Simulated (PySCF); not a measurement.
# EPR calculation of C₄H₈NOSi₂

The run: EPR calculation of C₄H₈NOSi₂, multiplicity 2, SMILES O=CC#C[SiH2]NC[SiH2]. Method and program: UKS B3LYP, pcH-1 on C H N O Si, non-relativistic, mean-field spin-orbit, GIAO (PySCF 2.14.0).

It belongs to a series of runs on one base structure; here: H removed from Si.

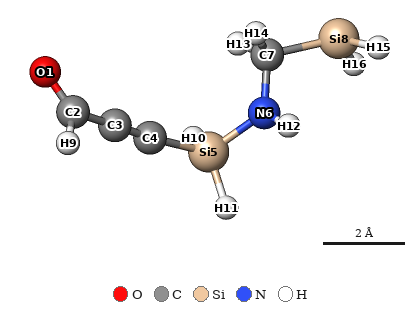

*The input geometry (ball-and-stick view, seen at a tilt; atoms are numbered from 1 in the order of the input).*

Input file:
```
{"job": {"kind": "epr", "basis": "pcH-1"}, "charge": 0, "multiplicity": 2}
O      3.059555    -1.044434     3.481763
C      3.297172    -0.825457     2.317404
C      2.371343    -0.916083     1.242997
C      1.598583    -1.013775     0.312598
Si     0.350198    -0.985119    -1.063018
N     -0.662177     0.406610    -1.009321
C     -1.646855     0.673500     0.024905
Si    -3.140018     1.494207    -0.814689
H      4.309142    -0.515398     1.979018
H     -0.528231    -2.144746    -0.901237
H      1.055900    -0.890456    -2.339275
H     -0.316119     1.258115    -1.424209
H     -1.919512    -0.278201     0.481020
H     -1.224910     1.297334     0.822245
H     -2.840377     2.838382    -1.299655
H     -3.771294     0.654464    -1.821957
```

The first line tells a small driver script what to run in PySCF; the rest is the geometry in Å.

Hardware: 1 CPU thread, shared host.

Launch command:
```bash
OMP_NUM_THREADS=1 python <driver script> task.json out
```

What the program printed:
```
UKS, coarse grid
  cycle   1  E = -865.91542580  |g| = 6.80e-01
  cycle   2  E = -864.42545272  |g| = 1.67e+00
  cycle   3  E = -866.02262222  |g| = 4.27e-01
  cycle   4  E = -866.11744824  |g| = 1.67e-01
  cycle   5  E = -866.12428823  |g| = 1.24e-01
  cycle   6  E = -866.13170926  |g| = 2.84e-02
  cycle   7  E = -866.13205841  |g| = 1.24e-02
  cycle   8  E = -866.13213307  |g| = 2.79e-03
  cycle   9  E = -866.13213793  |g| = 1.09e-03
  cycle  10  E = -866.13213882  |g| = 4.07e-04
UKS, final grid
  cycle   1  E = -866.13211333  |g| = 7.78e-04
  cycle   2  E = -866.13211241  |g| = 1.75e-03
  cycle   3  E = -866.13211358  |g| = 1.46e-04
  cycle   4  E = -866.13211359  |g| = 5.15e-05
  cycle   5  E = -866.13211360  |g| = 6.11e-05
  cycle   6  E = -866.13211360  |g| = 2.05e-05
E = -866.13211360 Eh   <S^2> = 0.7519 (exact 0.7500)
g shifts (ppm)      1          2          3
  rmc          -137       -137       -137
  gc             15         80         69
  oz_so         -33        483       2046
  total        -155        426       1979
hyperfine (MHz)  atom isotope    a_iso     a_fc   dipolar eigenvalues
    0   17O      -0.23      -0.22     -1.03      0.50      0.53
    1   13C      -0.28      -0.28     -0.13     -0.02      0.15
    2   13C       0.82       0.83     -0.52     -0.39      0.91
    3   13C       3.30       3.30     -0.54     -0.10      0.64
    4  29Si     -15.62     -15.65     -4.13      1.93      2.20
    5   14N      28.63      28.64     -2.11     -1.99      4.10
    6   13C      32.20      32.20     -2.93     -2.62      5.55
    7  29Si    -346.30    -347.35   -179.05     89.19     89.86
    8    1H      -0.06      -0.06     -0.17     -0.16      0.33
    9    1H      -0.46      -0.46     -0.92     -0.58      1.49
   10    1H       0.34       0.34     -0.73     -0.57      1.29
   11    1H      -2.47      -2.47     -4.90     -1.24      6.14
   12    1H       0.79       0.79     -4.35     -2.03      6.37
   13    1H      -2.95      -2.95     -3.99     -1.91      5.89
   14    1H      12.87      12.85    -10.54      1.41      9.13
   15    1H      22.52      22.50    -10.34      1.72      8.61
```

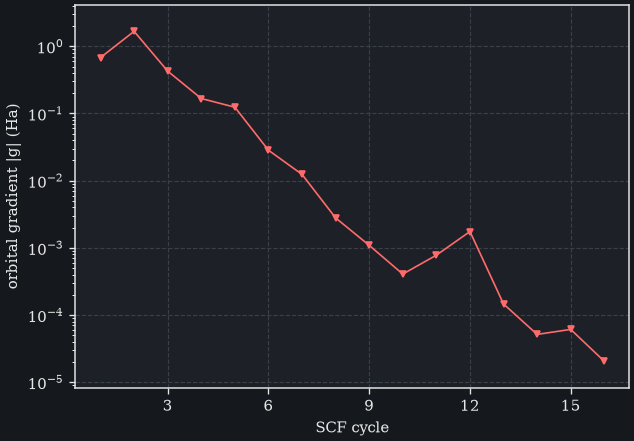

*Convergence of the self-consistent field: orbital gradient |g| against the SCF cycle.*

All cycles printed in the log are drawn one after another.

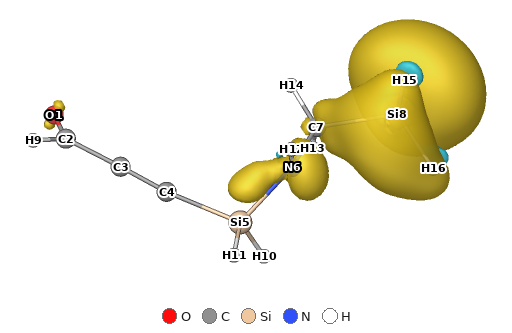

*Isosurfaces of the spin density (α minus β) at +0.008 (yellow) and −0.008 e/Å³ (cyan), seen at a tilt.*

The unpaired spin (1 electron) lies mostly on Si8 (about 0.8), in electrons by Hirshfeld's partition.

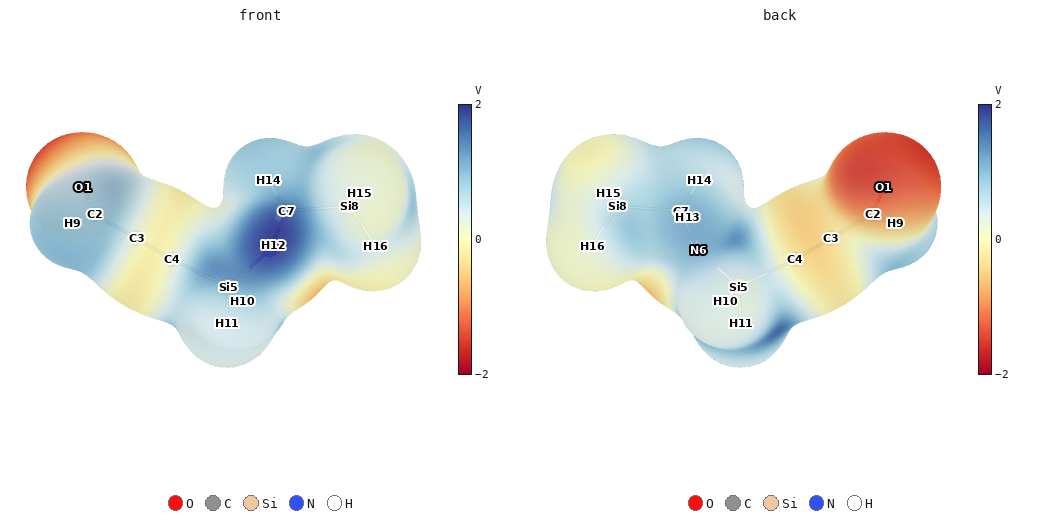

*The electrostatic potential painted on the density surface at 0.002 e/bohr³, seen face on and from behind; the colour scale runs from red (negative) to blue (positive).*

Summary:

```json
{"quantity": "outcome", "value": "converged"}
{"quantity": "total energy", "value": "−866.132114 hartree"}
{"quantity": "⟨S²⟩", "value": "0.752"}
{"quantity": "isotropic g", "value": "2.0031"}
{"quantity": "wall time", "value": "2.2 min"}
{"quantity": "peak memory", "value": "0.97 GiB"}
```

Hardware used: one thread of Arm Neoverse V2. The machine was shared with other jobs.
